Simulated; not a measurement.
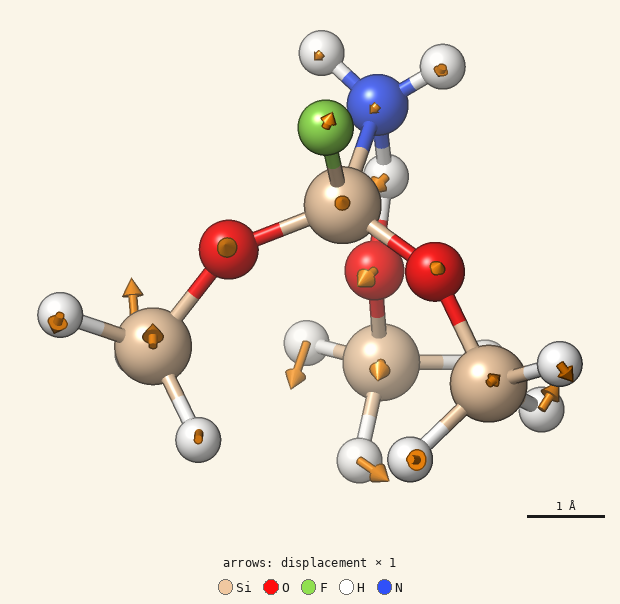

This is a constrained relaxation of Si₄NH₁₂O₃F. The starting structure is drawn; orange arrows show the displacements, at their true length. The two geometries are superimposed by the best rigid fit.

The picture is a ball-and-stick view, seen at a tilt.

The reaction that was planned forms Si1–N10, O2–H9 and breaks Si1–O2, H9–N10 (atoms numbered from 1 in input order).

Theory: RKS PBE0-D4/def2-SVP. Settings: held fixed: the distance between atoms 1 (Si) and 10 (N), the distance between atoms 2 (O) and 9 (H), the distance between atoms 1 (Si) and 2 (O), the distance between atoms 9 (H) and 10 (N), counting from 1; force threshold 0.04 eV/Å; at most 150 steps.

Q: Which element moves most?

A: Hydrogen: up to 1.01 Å, against 0.46 Å for oxygen.

Q: What did the optimiser do to the structure, and how much energy did it gain?

A: The energy falls by 44.5 kJ/mol in 16 geometry steps. Largest force component left free by the constraints: 1.2 eV/Å at the start, 0.032 eV/Å at the end. The forces were under the threshold at step 8 (counted from 0), but the run went on from there. An H atom moves most after the best rigid fit: 1.01 Å. Largest moves by element: H 1.01 Å, O 0.46 Å, Si 0.41 Å, F 0.25 Å, N 0.16 Å. Among the contacts that change: O–Si 1.597 → 1.661 Å, O–Si 1.627 → 1.668 Å, O–Si 1.598 → 1.634 Å, H–Si 1.462 → 1.494 Å. Among the angles between lasting bonds that change: Si–O–Si 148.9° → 136.7°, Si–O–H 134.8° → 125.5°, Si–O–Si 148.2° → 141.3°. Among other motions, groups turn about O–Si by about 50°, O–Si by about 20°. The run took about 80 s of wall time on a shared GPU.

Hardware: one NVIDIA H100 GPU, with 4 threads of AMD EPYC 7R13. The host and GPU were shared with other jobs. The program was a development build.
